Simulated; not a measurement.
## Geometry relaxation of KBr

- system: KBr (Fm-3m, 2 atoms in the cell)
- method: DFT, PBE, plane waves, PAW, no spin polarisation

The structure is a generated one, with these elements put on the sites of a known structure type; it need not be a known phase. Figures and captions count atoms from 1; the log counts them from 0 in places.

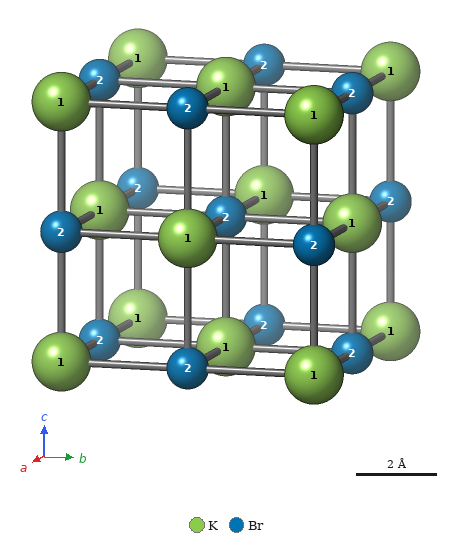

Figure 1. The starting structure (ball-and-stick view of the cell 4 times as large as that of the calculation, set on its symmetry axes, seen slightly off an axis; atoms are numbered from 1 in the order of the input). Near neighbours in the crystal (not all of them lie inside the picture): K has 6 Br at 3.31 Å; Br has 6 K at 3.31 Å.

The input:
```yaml
crystal:
  lattice:
    - [0.0, 3.30698, 3.30698]
    - [3.30698, 0.0, 3.30698]
    - [3.30698, 3.30698, 0.0]
  atoms:
    - { symbol: K, position: [0.0, 0.0, 0.0] }
    - { symbol: Br, position: [0.5, 0.5, 0.5] }
  symmetry: { tolerance: 0.0003 }
kpoints:
  mp_grid: { grid: [3, 3, 3], shift: [0, 0, 0] }
magnetization:
  spin_polarized: false
scf:
  occupations: { method: methfessel_paxton, width: 0.01 }
hamiltonian:
  pseudopotentials: { kind: paw }
  xc: pbe
basis:
  ecutwfc: 420
output:
  forces: true
  stress: true
  eigenvalues: true
relax:
  max_steps: 40
  cell: {}
```

Machine: 1 thread of Arm Neoverse V2, 24 GiB of memory available, shared host.

Launched with:
```bash
dft run input.yaml --threads 1 --pin off --max-ram 2560MiB --backend cpu --events-out ev --progress --plain --runs-dir out
```

Log:
```
The last accepted step is kept in [file] (removed where the run ends without a failure and the disk answers)
Engine: dft, aarch64-unknown-linux-gnu
Pseudopotentials: kind: paw
Pseudopotential: K, paw, valence charge 9, recommended cutoff 420 eV (normal), K.paw
Pseudopotential: Br, paw, valence charge 7, recommended cutoff 420 eV (normal), Br.paw
Functional definition: PBE
  parameter kappa = 0.804
  parameter beta = 0.06672455060314922
  exchange = pbe_x(kappa = kappa, mu = beta*pi^2/3)
  correlation = pbe_c(beta = beta)
Crystal: 2 atoms, lattice volume = 72.331 Å³
Basis set: ecut = 420 eV, 1411 PW (Γ), exchange–correlation on 64×64×64 points (8 copies of the dense FFT grid, shifted against one another)
Bands: 12, of which v1, the nominal top of the filled ones, is band 8 counted from 1 (7 counted from 0)
Symmetry: 48 space group operations
Space group: Fm-3m (ITA 225), of the structure as read, at distance tolerance 1.2e-3 Å
k-points: 4 of 27
Non-local potential: K, projectors of the file, l = 0: 3, l = 1: 2, l = 2: 2
Non-local potential: Br, projectors of the file, l = 0: 2, l = 1: 2, l = 2: 2
PAW form: soft (Blöchl's): semilocal exchange-correlation on the pseudo side does not see the compensation charge
PAW one-centre angular grid: K, 110 points (default); XC on 64 Gauss nodes
PAW one-centre angular grid: Br, 110 points (default); XC on 64 Gauss nodes
Initial density: superposition of atomic densities (neutral atoms: chi_scale 0, normalization atom), corrected by the library's trained network
Initial wavefunctions: pseudopotential atomic-orbital guess
Functional: x = pbe(κ = 0.804, μ = 0.2195149727645171), c = pbe(β = 0.06672455060314922)
SCF iter   1: F=—  HF=-4324.493389 eV  |F-HF|=—  |Δ(HF+E_count)|=         —  Δρ=2.77e-4  dr2=7.97e-5  ethr=1.77e-3  ⟨swp⟩=6.8  Hψ=334  notcnv=0
preconditioner: auto → none  [insulator: Δε(μ)=4.409 eV  Ē_g=14.734 eV  σ=0.010 eV  W_gap=1.00  n_scr=14 (ndim 8)  ℏωp=16.3 eV  f_vac=0.062  D(μ)=0.00/eV (n_scr^D=0)  ε∞_Penn≈2.2]
SCF iter   2: F=—  HF=-4324.493114 eV  |F-HF|=—  |Δ(HF+E_count)|=   2.76e-4  S|Δr|=    0.00e0  Δρ=3.32e-4  dr2=1.30e-4  ethr=4.98e-7  ⟨swp⟩=3.0  Hψ=154  notcnv=0
SCF iter   3: F=—  HF=-4324.493085 eV  |F-HF|=—  |Δ(HF+E_count)|=   2.84e-5  S|Δr|=    0.00e0  Δρ=1.76e-4  dr2=3.37e-5  ethr=4.98e-7  ⟨swp⟩=2.0  Hψ=58  notcnv=0
SCF iter   4: F=—  HF=-4324.493083 eV  |F-HF|=—  |Δ(HF+E_count)|=   2.55e-6  S|Δr|=    0.00e0  Δρ=2.88e-5  dr2=4.81e-7  ethr=2.11e-7  ⟨swp⟩=2.0  Hψ=76  notcnv=0
SCF iter   5: F=—  HF=-4324.493087 eV  |F-HF|=—  |Δ(HF+E_count)|=   4.08e-6  S|Δr|=    0.00e0  Δρ=4.95e-5  dr2=2.97e-6  ethr=6.25e-10  ⟨swp⟩=7.8  Hψ=269  notcnv=0
SCF iter   6: F=—  HF=-4324.493086 eV  |F-HF|=—  |Δ(HF+E_count)|=   8.84e-7  S|Δr|=    0.00e0  Δρ=2.40e-5  dr2=7.02e-7  ethr=3.00e-9  ⟨swp⟩=2.0  Hψ=76  notcnv=0
SCF iter   7: F=—  HF=-4324.493086 eV  |F-HF|=—  |Δ(HF+E_count)|=   1.85e-7  S|Δr|=    0.00e0  Δρ=1.36e-5  dr2=2.26e-7  ethr=3.00e-9  ⟨swp⟩=2.0  Hψ=70  notcnv=0
SCF iter   8: F=-4324.493086 eV  HF=-4324.493086 eV  |F-HF|=4.02e-9  |Δ(HF+E_count)|=   8.55e-8  S|Δr|=    0.00e0  Δρ=2.01e-6  dr2=4.86e-9  ethr=6.25e-10  ⟨swp⟩=4.5  Hψ=158  notcnv=0
SCF 1 converged in 8 iterations: F = -4324.493086 eV  dr2 = 4.86e-9
  greatest PAW one-centre occupation: 0.987 electrons in one spin orbital (limit 2), on the K atom at site 0 (counted from 0), in its partial waves of l = 0
relax step   1: F+E_penalty+E_count = -4324.49308566 eV  Δ(F+E_penalty+E_count) = +0.000e0 eV  max|allowed force component| = 3.326e-29 eV/Å  Δτ_max = 0.0000 Å  P = +0.648 GPa  Ω = 72.331 Å³  (8 SCF iters, dr2 threshold 1.00e-7 eV, accepted)
Crystal: 2 atoms, lattice volume = 73.775 Å³
Basis set: ecut = 420 eV, 1459 PW (Γ), exchange–correlation on 64×64×64 points (8 copies of the dense FFT grid, shifted against one another)
Initial density: handed on by an earlier stage of this run
Initial wavefunctions: those handed on with the density
iter 1 solved again at ethr=1.61e-6 eV; its pass at ethr=3.10e-3 eV (dr2=2.58e-4 eV) is discarded
SCF iter   1: F=—  HF=-4324.497579 eV  |F-HF|=—  |Δ(HF+E_count)|=         —  Δρ=4.12e-4  dr2=3.24e-4  ethr=1.61e-6  ⟨swp⟩=2.0  Hψ=383  notcnv=0
preconditioner: auto → none  [insulator: Δε(μ)=4.384 eV  Ē_g=14.697 eV  σ=0.010 eV  W_gap=1.00  n_scr=14 (ndim 8)  ℏωp=16.2 eV  f_vac=0.082  D(μ)=0.00/eV (n_scr^D=0)  ε∞_Penn≈2.2]
SCF iter   2: F=—  HF=-4324.497452 eV  |F-HF|=—  |Δ(HF+E_count)|=   1.26e-4  S|Δr|=    0.00e0  Δρ=1.89e-4  dr2=2.86e-5  ethr=1.61e-6  ⟨swp⟩=2.0  Hψ=88  notcnv=0
SCF iter   3: F=—  HF=-4324.497451 eV  |F-HF|=—  |Δ(HF+E_count)|=   1.10e-6  S|Δr|=    0.00e0  Δρ=7.99e-5  dr2=4.80e-6  ethr=1.79e-7  ⟨swp⟩=2.8  Hψ=79  notcnv=0
SCF iter   4: F=-4324.497454 eV  HF=-4324.497454 eV  |F-HF|=8.28e-8  |Δ(HF+E_count)|=   2.78e-6  S|Δr|=    0.00e0  Δρ=1.03e-5  dr2=1.41e-7  ethr=1.25e-9  ⟨swp⟩=4.0  Hψ=272  notcnv=0
SCF 2 converged in 4 iterations: F = -4324.497454 eV  dr2 = 1.41e-7
relax step   2: F+E_penalty+E_count = -4324.49745387 eV  Δ(F+E_penalty+E_count) = -4.368e-3 eV  max|allowed force component| = 6.623e-30 eV/Å  Δτ_max = 0.0000 Å  P = +0.338 GPa  Ω = 73.775 Å³  energy of the carried Pulay correction = -4.860e-5 eV  (4 SCF iters, dr2 threshold 2.00e-7 eV, accepted)
Crystal: 2 atoms, lattice volume = 75.414 Å³
iter 1 solved again at ethr=2.06e-6 eV; its pass at ethr=3.10e-3 eV (dr2=3.29e-4 eV) is discarded
SCF iter   1: F=—  HF=-4324.499376 eV  |F-HF|=—  |Δ(HF+E_count)|=         —  Δρ=4.57e-4  dr2=4.14e-4  ethr=2.06e-6  ⟨swp⟩=2.2  Hψ=392  notcnv=0
preconditioner: auto → none  [insulator: Δε(μ)=4.331 eV  Ē_g=14.652 eV  σ=0.010 eV  W_gap=1.00  n_scr=14 (ndim 8)  ℏωp=16.0 eV  f_vac=0.085  D(μ)=0.00/eV (n_scr^D=0)  ε∞_Penn≈2.2]
SCF iter   2: F=—  HF=-4324.499219 eV  |F-HF|=—  |Δ(HF+E_count)|=   1.57e-4  S|Δr|=    0.00e0  Δρ=2.14e-4  dr2=3.81e-5  ethr=2.06e-6  ⟨swp⟩=2.2  Hψ=92  notcnv=0
SCF iter   3: F=—  HF=-4324.499219 eV  |F-HF|=—  |Δ(HF+E_count)|=   6.90e-7  S|Δr|=    0.00e0  Δρ=9.00e-5  dr2=6.36e-6  ethr=2.38e-7  ⟨swp⟩=2.8  Hψ=79  notcnv=0
SCF iter   4: F=-4324.499224 eV  HF=-4324.499223 eV  |F-HF|=1.21e-7  |Δ(HF+E_count)|=   3.91e-6  S|Δr|=    0.00e0  Δρ=1.17e-5  dr2=1.86e-7  ethr=1.25e-9  ⟨swp⟩=4.0  Hψ=280  notcnv=0
SCF 3 converged in 4 iterations: F = -4324.499224 eV  dr2 = 1.86e-7
relax step   3: F+E_penalty+E_count = -4324.49922353 eV  Δ(F+E_penalty+E_count) = -1.770e-3 eV  max|allowed force component| = 6.820e-30 eV/Å  Δτ_max = 0.0000 Å  P = +0.025 GPa  Ω = 75.414 Å³  energy of the carried Pulay correction = -1.026e-4 eV  (4 SCF iters, dr2 threshold 2.00e-7 eV, accepted)
Initial wavefunctions: pseudopotential atomic-orbital guess (no wavefunctions were taken with the density)
iter 1 solved again at ethr=9.24e-7 eV; its pass at ethr=3.10e-3 eV (dr2=1.48e-4 eV) is discarded
SCF iter   1: F=—  HF=-4324.499307 eV  |F-HF|=—  |Δ(HF+E_count)|=         —  Δρ=1.95e-5  dr2=2.24e-7  ethr=9.24e-7  ⟨swp⟩=3.2  Hψ=473  notcnv=0
eigensolver tolerance schedule: the retry pair's looser diagonalisation over-reported the residual by 659.49 of it (diagonalisation noise at 0.24 of the residual, at the tolerance the schedule requests for it); recorded, not acted on — ethr = c·dr2/N_el stays at c = 1.0e-1
preconditioner: auto → none  [insulator: Δε(μ)=4.307 eV  Ē_g=14.650 eV  σ=0.010 eV  W_gap=1.00  n_scr=14 (ndim 8)  ℏωp=16.0 eV  f_vac=0.084  D(μ)=0.00/eV (n_scr^D=0)  ε∞_Penn≈2.2]
SCF iter   2: F=—  HF=-4324.499298 eV  |F-HF|=—  |Δ(HF+E_count)|=   9.71e-6  S|Δr|=    0.00e0  Δρ=1.01e-5  dr2=2.79e-8  ethr=1.40e-9  ⟨swp⟩=2.8  Hψ=97  notcnv=0
SCF iter   3: F=—  HF=-4324.499298 eV  |F-HF|=—  |Δ(HF+E_count)|=   5.17e-7  S|Δr|=    0.00e0  Δρ=3.70e-6  dr2=5.84e-9  ethr=1.74e-10  ⟨swp⟩=2.8  Hψ=80  notcnv=0
SCF iter   4: F=—  HF=-4324.499298 eV  |F-HF|=—  |Δ(HF+E_count)|=   7.67e-8  S|Δr|=    0.00e0  Δρ=2.49e-7  dr2=5.14e-11  ethr=3.65e-11  ⟨swp⟩=2.0  Hψ=76  notcnv=0
SCF iter   5: F=-4324.499298 eV  HF=-4324.499298 eV  |F-HF|=9.46e-11  |Δ(HF+E_count)|=  2.03e-10  S|Δr|=    0.00e0  Δρ=1.24e-7  dr2=3.22e-12  ethr=1.00e-12  ⟨swp⟩=6.0  Hψ=203  notcnv=0
SCF 4 converged in 5 iterations: F = -4324.499298 eV  dr2 = 3.22e-12
relax step   4: F+E_penalty+E_count = -4324.49929825 eV  Δ(F+E_penalty+E_count) = -7.472e-5 eV  max|allowed force component| = 8.382e-31 eV/Å  Δτ_max = 0.0000 Å  P = +0.024 GPa  Ω = 75.414 Å³  stress off target by 2.38e-2 GPa  SCF on the basis re-selected at this cell (its energy is not comparable with the rows above)  (5 SCF iters)
```

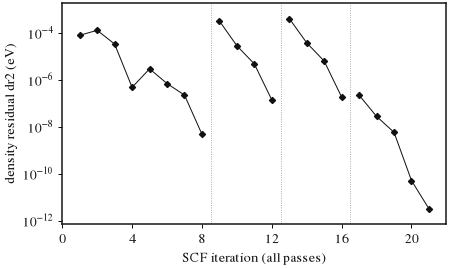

Figure 2. Convergence of the self-consistent field: density residual dr2 against the SCF iteration. The dotted lines part the SCF passes of the relaxation: geometry steps, rejected trials and re-solves on a re-selected basis. The passes take 8, 4, 4 and 5 iterations.

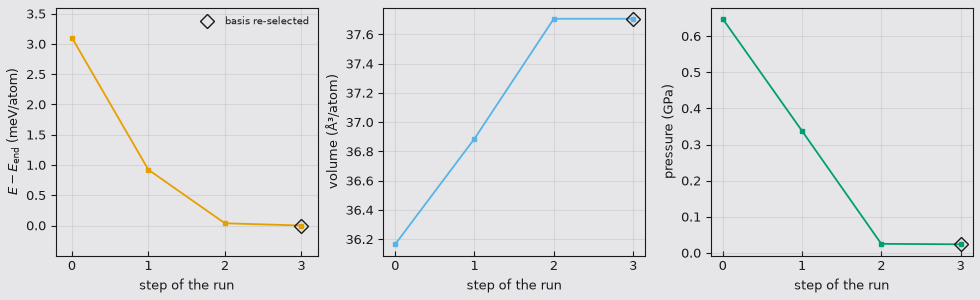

Figure 3. Progress of the relaxation, step by step (the first geometry is step 0 here and step 1 in the log).

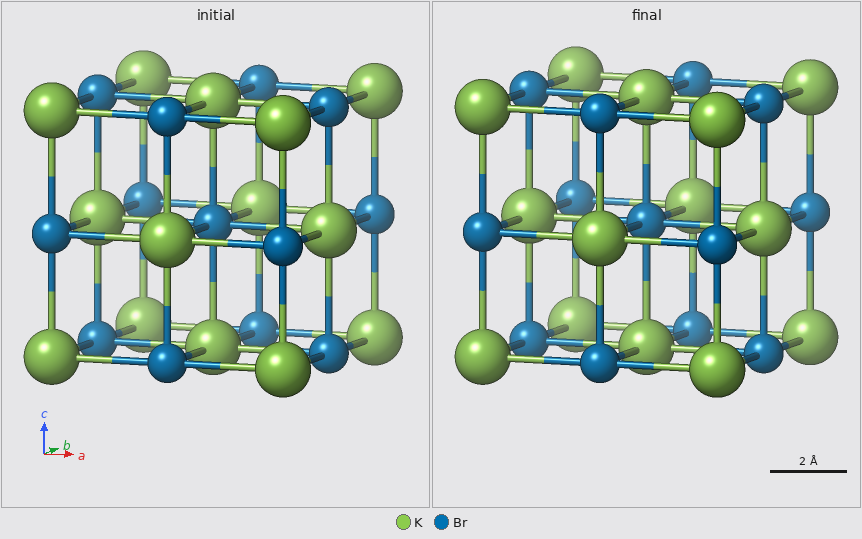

Figure 4. Before (left) and after (right) the relaxation, at one scale (ball-and-stick view of the cell 4 times as large as that of the calculation, set on its symmetry axes, seen slightly off an axis). No atom moves by more than 0.005 Å relative to the cell. The drawn cell changes as follows: a = b = c 6.614 → 6.707 Å (+1.4 %); the volume changes by +4.3 %. Among the contacts that change: K1–Br2 3.307 → 3.353 Å. The space group stays Fm-3m (No. 225). Over 2 geometry steps the energy falls by 3.1 meV per atom. All forces vanish by symmetry, so only the cell relaxes. The pressure goes from 0.65 to 0.02 GPa. A last SCF at the same geometry on a re-selected plane-wave basis shifts the energy by next to nothing (0.0 meV per atom). (Atoms are counted from 1 in the order of the input.)

```
basis re-selected at this cell: Δ(F+E_penalty+E_count) = -7.472e-5 eV, ΔP = -0.001 GPa vs the last step (what re-selecting the basis moved, of the pressure what is left beyond the Pulay correction that the steps carried, after the strain that the cell walked since its last selection, with what the two solves' SCF thresholds leave and, on support functions, any second-order correction that the steps lacked; it is no measure of the basis error at this ecutwfc). This SCF's stress stands 2.38e-2 GPa from its target on what of the cell is left free (relax.cell.stress_tol is 5.00e-2 GPa) and its largest allowed force component is 8.38e-31 eV/Å (relax.f_tol is 1.00e-2 eV/Å): within both
SCF converged after 5 iterations
Stability not checked: this state was not tested for a lower state beside it, because cold or Methfessel-Paxton smearing, or corrected tetrahedra, fill the levels in a way that the test cannot read (fill_not_monotonic; see scf.lower_state_search)
Free energy (F): -4324.499298 eV
Harris-Foulkes:  -4324.499298 eV  (|F-HF|=9.46e-11)
Internal energy: -4324.499298 eV  (E = F + TS)
E sigma→0 (E₀):  -4324.499298 eV
Fermi energy:    2.913085 eV
Step filling:    the computed levels leave a gap of 4.3069 eV = 430.7 smearing widths at the electron count; against every level under it full and every level over it empty, smearing changes F+E_penalty+E_count by +0.00e0 meV and its σ→0 estimate by +0.00e0 meV
--- Per-component energies (eV) ---
  E_band       = -138.990127
  E_kinetic    = 387.965835
  E_local      = -858.354767  (includes V_loc(G=0)·N_el)
  E_nonlocal   = 82.768217
  E_hartree    = 279.158344
  E_xc         = -400.410480
  E_vxc        = -269.355037  (∫ρ·V_xc dr)
  E_paw        = -3028.358228  (= ΣΔE_a)
  E_vpaw       = -40.331068  (= ΣTr[D̂ρ^β])
  E_aug_tail   = -0.000004  (compensation charges beyond the density's cutoff)
  E_ewald      = -787.268216
  E_smearing   = -0.000000  (= −TS)
  E_closure    = 0.000000  (closes the sum)
  Σ components = -4324.499298   (vs F -4324.499298, Δ=0.00e0)
--- Forces (eV/Å), atoms counted from 1 ---
  atom   1  K     -0.00000000     0.00000000    -0.00000000
  atom   2  Br     0.00000000     0.00000000    -0.00000000
  max |Σ_I F_I| component: 9.70e-31 eV/Å
--- Stress (GPa, compression-positive) ---
        0.023800      -0.000000      -0.000000
       -0.000000       0.023800      -0.000000
       -0.000000      -0.000000       0.023800
  P = ⅓ Tr σ = 0.0238 GPa (0.238 kbar)
--- Band table (eV) ---
  k-point 0: bands = ["-27.1292", "-11.4749", "-10.6032", "-10.6032", "-10.6032", "0.7596", "0.7596", "0.7596", "5.0665", "8.3441", "8.3441", "8.3441"]
  k-point 1: bands = ["-27.1260", "-11.6075", "-10.6069", "-10.6069", "-10.4254", "-0.1054", "0.5331", "0.5331", "6.8088", "8.3627", "9.4705", "9.4705"]
  k-point 2: bands = ["-27.1251", "-11.4841", "-10.6252", "-10.6252", "-10.5639", "0.0014", "0.5463", "0.5463", "6.9647", "7.1306", "9.7593", "10.1311"]
  k-point 3: bands = ["-27.1240", "-11.5273", "-10.6555", "-10.6181", "-10.4854", "0.0275", "0.1897", "0.4465", "7.6672", "8.6973", "9.0956", "9.6702"]
--- Relaxed structure (3 steps of the walk, 3 accepted, 1 SCFs on fresh bases) ---
  F+E_penalty+E_count = -4324.49929825 eV   max|allowed force component| = 8.382e-31 eV/Å   (the final SCF, on the basis selected at the relaxed cell)
  cell:  # Å, volume = 75.4138 Å³
    - [-1.592303760279872e-33, 3.3533086145211928, 3.3533086145211928]
    - [3.3533086145211928, 1.720123614750752e-33, 3.3533086145211928]
    - [3.3533086145211928, 3.3533086145211928, 1.834769485490903e-33]
  atoms:
    - { symbol: K, position: [-6.066492768061998e-35, 3.5185658054876385e-35, 4.7318643591024216e-35] }
    - { symbol: Br, position: [0.5, 0.5, 0.5] }
```

Trajectory as extended XYZ (Å, eV, eV/Å), 4 frames, from step=1 to step=4:
```
2
Lattice="0.0000 3.3070 3.3070 3.3070 0.0000 3.3070 3.3070 3.3070 0.0000" Properties=species:S:1:pos:R:3:forces:R:3 step=1 energy=-4324.49309 pressure_GPa=0.65
K     0.0000    0.0000    0.0000    0.0000   0.0000   0.0000
Br    3.3070    3.3070    3.3070    0.0000   0.0000   0.0000
2
Lattice="0.0000 3.3288 3.3288 3.3288 0.0000 3.3288 3.3288 3.3288 0.0000" Properties=species:S:1:pos:R:3:forces:R:3 step=2 energy=-4324.49745 pressure_GPa=0.34
K     0.0000    0.0000    0.0000    0.0000   0.0000   0.0000
Br    3.3288    3.3288    3.3288    0.0000   0.0000   0.0000
2
Lattice="0.0000 3.3533 3.3533 3.3533 0.0000 3.3533 3.3533 3.3533 0.0000" Properties=species:S:1:pos:R:3:forces:R:3 step=3 energy=-4324.49922 pressure_GPa=0.03
K     0.0000    0.0000    0.0000    0.0000   0.0000   0.0000
Br    3.3533    3.3533    3.3533    0.0000   0.0000   0.0000
2
Lattice="0.0000 3.3533 3.3533 3.3533 0.0000 3.3533 3.3533 3.3533 0.0000" Properties=species:S:1:pos:R:3:forces:R:3 step=4 energy=-4324.49930 pressure_GPa=0.02
K     0.0000    0.0000    0.0000    0.0000   0.0000   0.0000
Br    3.3533    3.3533    3.3533    0.0000   0.0000   0.0000
```

Summary:

| quantity | value |
| --- | --- |
| outcome | converged |
| space group (tolerance 0.01 Å) | Fm-3m (225) |
| electrons treated | 16 |
| free energy | −4324.4993 eV |
| Fermi energy | 2.913 eV |
| gap on the k-point mesh | 4.31 eV |
| pressure | 0.02 GPa |
| final volume | 75.41 Å³ |
| largest force (length of the vector) at the end | under 0.001 eV/Å |
| final cell | a = 4.742 Å, b = 4.742 Å, c = 4.742 Å, α = 60.00°, β = 60.00°, γ = 60.00° |
| wall time | 1.8 s |
| peak memory | 0.28 GiB |

Notes:

Settings chosen away from the usual ones: kpoints.mp_grid.grid set to [3, 3, 3] (from [5, 5, 5]); scf.occupations.method set to methfessel_paxton (from fermi_dirac); scf.occupations.width set to 0.01 (from 0.0127). These settings are looser than, or depart from, a standard set-up, so the numbers are not reference values for this system.
